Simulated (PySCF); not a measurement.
## Electronic structure of C₂H₆La···C₆H₆ (charge +1) in real space

Input

```
mol = gto.M(atom='''
La     0.00000     0.00000    -0.95550
C      1.22598     0.70589     1.95567
C      0.00000     1.41203     1.94545
C     -1.22598     0.70589     1.95567
C     -1.22598    -0.70589     1.95567
C     -0.00000    -1.41203     1.94545
C      1.22598    -0.70589     1.95567
H      2.17989     1.25645     1.98217
H      0.00000     2.51402     1.97488
H     -2.17989     1.25645     1.98217
H     -2.17989    -1.25645     1.98217
H     -0.00000    -2.51402     1.97488
H      2.17989    -1.25645     1.98217
C      1.97868     0.00000    -2.37320
H      1.96024     0.88952    -3.05201
H      2.97495    -0.00000    -1.87344
H      1.96024    -0.88952    -3.05201
C     -1.97868     0.00000    -2.37320
H     -1.96024    -0.88952    -3.05201
H     -2.97495     0.00000    -1.87344
H     -1.96024     0.88952    -3.05201''',
    basis={'La': 'lcecp-1-SVP', 'C': 'def2-SVP', 'H': 'def2-SVP'},
    ecp={'La': 'lcecp-1-SVP'},
    charge=1, spin=0)
mf = dft.RKS(mol, xc='B88,P86')
mf.grids.atom_grid = (75, 302)  # f atoms: at least (60, 302), unpruned
mf = mf.density_fit()  # La AutoAux, C def2-universal-JKFIT, H def2-universal-JKFIT
mf.conv_tol = 1e-09; mf.max_cycle = 55
mf.kernel(dm0)
```

Launched as:

```sh
OMP_NUM_THREADS=4 python run.py
```

Core potentials replace the inner electrons of La.

Level of theory: RKS BP86, La lcecp-1-SVP with ECP46, C def2-SVP, H def2-SVP; non-relativistic Hamiltonian with scalar-relativistic core potentials where named; density fitting in PySCF 2.14.0.

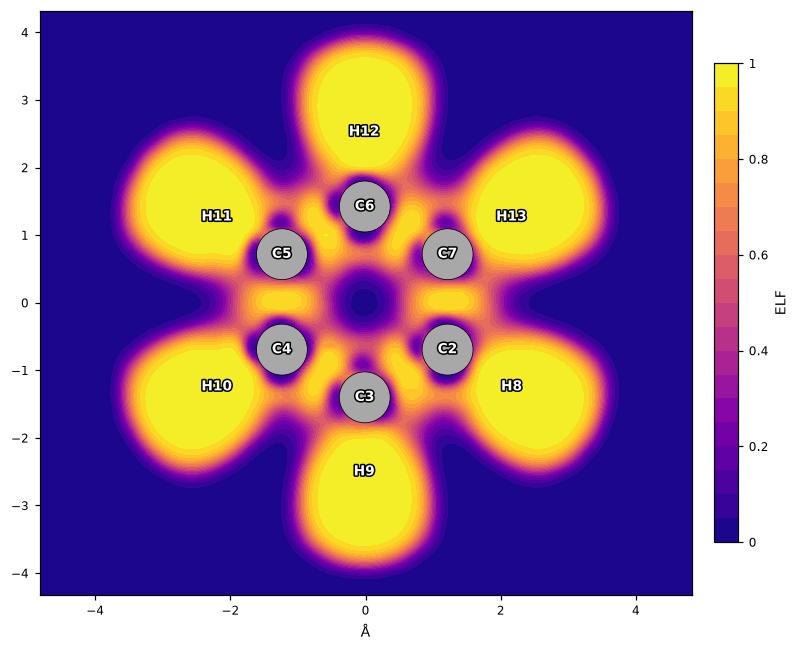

Figure 1. Electron localisation function on the plane of atoms C6, C5 and H11. Grey discs cover the atomic cores.

### Describe what can be read from this map.

- The section cuts through C and H sites.
- C–C (1.41 Å): the ELF peaks at about 0.95 between the atoms; localised, covalent bonding.
- C–H (1.10 Å): the ELF climbs to about 1 towards the hydrogen, as it does in any bond to H; an ordinary covalent bond to hydrogen.

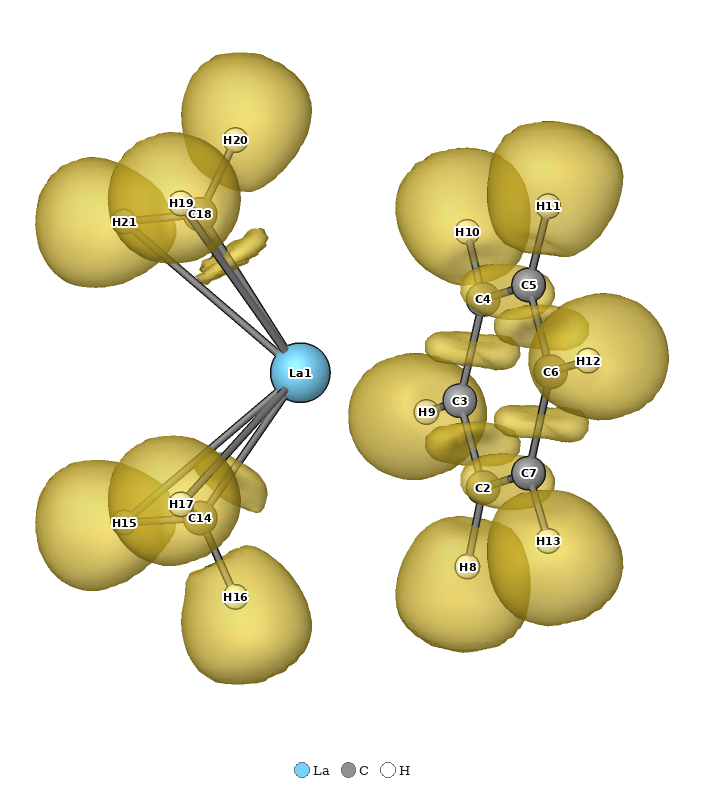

Figure 2. Isosurface of the electron localisation function at 0.85 (yellow), seen at a tilt. Only the valence region is drawn (cores and ρ < 0.01 e/Å³ removed).

### Describe the localisation domains.

The surface consists of six regions between bonded C–C atoms (shared pairs), twelve regions around hydrogen nuclei and two lobes of the valence shell of C pointing towards La. Along the contacts the grid gives the following. C3···La1 (3.23 Å): the ELF dips to about 0.05 between them.

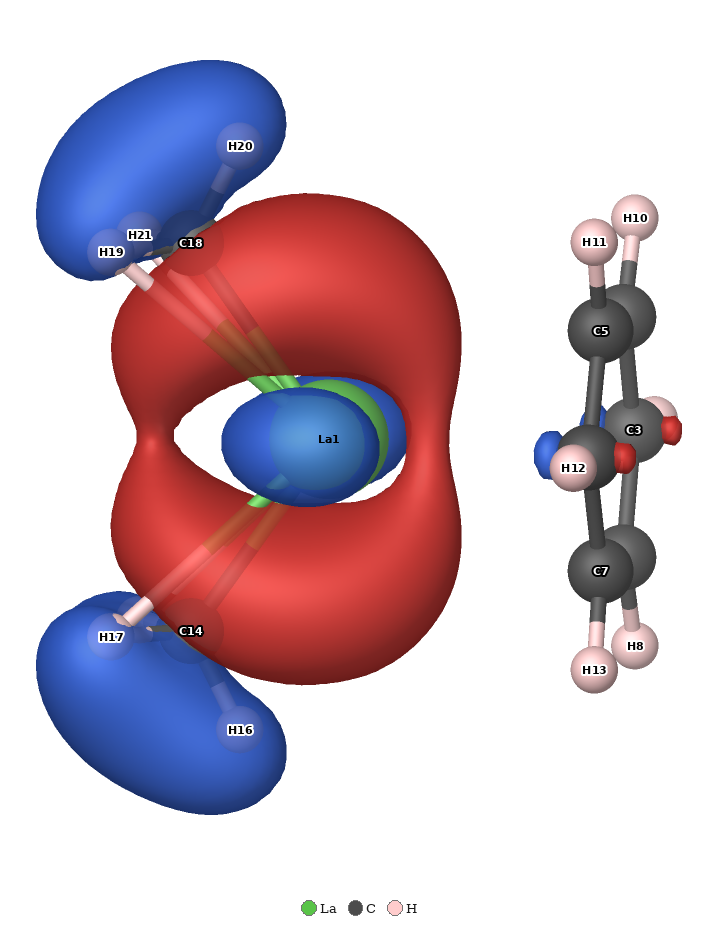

Figure 3. The HOMO−1 at ±0.06 Å⁻³ᐟ² (blue and red are the two phases), seen at a tilt.

### What is the character of this orbital?

Its weight (Hirshfeld) is mainly on C18 (about 30 %), C14 (about 30 %) and La1 (about 25 %). Its energy is −9.15 eV.

The PySCF run behind this (21 atoms in its input) took 13 s (wall time) on 4 threads of Arm Neoverse V2. The host was shared, so the time is rough.
